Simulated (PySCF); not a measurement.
C2H11OPSi2: NMR shielding calculation

C2H11OPSi2, computed with GIAO BP86/pcSseg-1 NMR shielding, non-relativistic, gas phase (PySCF 2.14.0).

The run did not end well. The geometry comes from this level: GFN2-xTB.

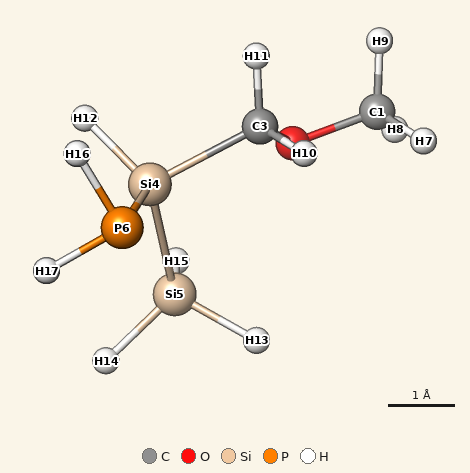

The structure (ball-and-stick view, seen at a tilt; atoms are numbered from 1 in the order of the input). Bond lengths as drawn: C–H 1.09 to 1.10 Å, C–O 1.40 to 1.42 Å, C–Si 1.91 Å, H–P 1.38 Å, H–Si 1.46 to 1.48 Å, P–Si 2.26 Å and Si–Si 2.33 Å.

**Input**
```
{"job": {"kind": "nmr", "xc": "BP86", "basis": "pcSseg-1", "pop": true, "scf": {"diis": false, "max_cycle": 87}}, "charge": 0, "multiplicity": 1}
C      2.340617    -1.333647    -0.379712
O      1.080914    -0.719779    -0.459447
C      0.983320     0.490957     0.268020
Si    -0.858152     0.958697     0.035002
Si    -1.845486    -1.128606    -0.260449
P     -1.477729     2.103105     1.881371
H      2.598253    -1.574217     0.659537
H      2.282089    -2.251138    -0.962355
H      3.122424    -0.685096    -0.794338
H      1.242463     0.322716     1.323002
H      1.693755     1.228147    -0.126329
H     -0.915272     1.865785    -1.132529
H     -1.400100    -2.102492     0.737801
H     -3.308752    -1.051549    -0.130967
H     -1.570880    -1.673134    -1.587670
H     -1.176478     3.356363     1.379302
H     -2.797985     2.205919     1.488236
```

The first line tells a small driver script what to run in PySCF; the rest is the geometry in Å.

Command:
```bash
OMP_NUM_THREADS=1 python <driver script> task.json out
```

**The program's output**
```
final grid: 128496 points
cycle   1  E = -1078.3272904748  dE =  2.285e-01  |g| = 6.297e-01  |ddm| = 3.584e+00
cycle   2  E = -1078.0447738908  dE =  2.825e-01  |g| = 1.331e+00  |ddm| = 2.563e+00
cycle   3  E = -1077.1887215267  dE =  8.561e-01  |g| = 2.610e+00  |ddm| = 3.401e+00
cycle   4  E = -1063.6023949998  dE =  1.359e+01  |g| = 5.184e+00  |ddm| = 1.848e+01
cycle   5  E = -956.1538201332  dE =  1.074e+02  |g| = 2.006e+01  |ddm| = 2.275e+01
cycle   6  E = -947.7530452768  dE =  8.401e+00  |g| = 1.117e+01  |ddm| = 4.077e+01
cycle   7  E = -484.0630869083  dE =  4.637e+02  |g| = 3.277e+01  |ddm| = 4.592e+01
cycle   8  E = -689.5069078458  dE = -2.054e+02  |g| = 3.376e+01  |ddm| = 4.510e+01
cycle   9  E = -306.0775011191  dE =  3.834e+02  |g| = 3.282e+01  |ddm| = 4.646e+01
cycle  10  E = -683.0430972039  dE = -3.770e+02  |g| = 3.758e+01  |ddm| = 4.423e+01
[... 67 cycles left out ...]
cycle  78  E = -683.5273689637  dE = -3.761e+02  |g| = 3.755e+01  |ddm| = 4.462e+01
cycle  79  E = -307.4206792034  dE =  3.761e+02  |g| = 3.282e+01  |ddm| = 4.462e+01
cycle  80  E = -683.5273689637  dE = -3.761e+02  |g| = 3.755e+01  |ddm| = 4.462e+01
cycle  81  E = -307.4206792034  dE =  3.761e+02  |g| = 3.282e+01  |ddm| = 4.462e+01
cycle  82  E = -683.5273689637  dE = -3.761e+02  |g| = 3.755e+01  |ddm| = 4.462e+01
cycle  83  E = -307.4206792034  dE =  3.761e+02  |g| = 3.282e+01  |ddm| = 4.462e+01
cycle  84  E = -683.5273689637  dE = -3.761e+02  |g| = 3.755e+01  |ddm| = 4.462e+01
cycle  85  E = -307.4206792034  dE =  3.761e+02  |g| = 3.282e+01  |ddm| = 4.462e+01
cycle  86  E = -683.5273689637  dE = -3.761e+02  |g| = 3.755e+01  |ddm| = 4.462e+01
cycle  87  E = -307.4206792034  dE =  3.761e+02  |g| = 3.282e+01  |ddm| = 4.462e+01
SCF not converged, last energy = -307.4206792034
```

**Outcome**

- outcome: not converged
- total energy: −307.420679 hartree
- HOMO: −102.16 eV
- LUMO: −98.00 eV
- dipole moment: 732.49 D
- hardware: 1 CPU thread, shared host
- wall time: 1.9 min
- peak memory: 0.6 GiB

Some settings of this run were drawn to be unusual or wrong. The run did not converge. At least one of its steps failed, so the values that rest on that step are not results.

Hardware used: one thread of Arm Neoverse V2. The machine was shared with other jobs.
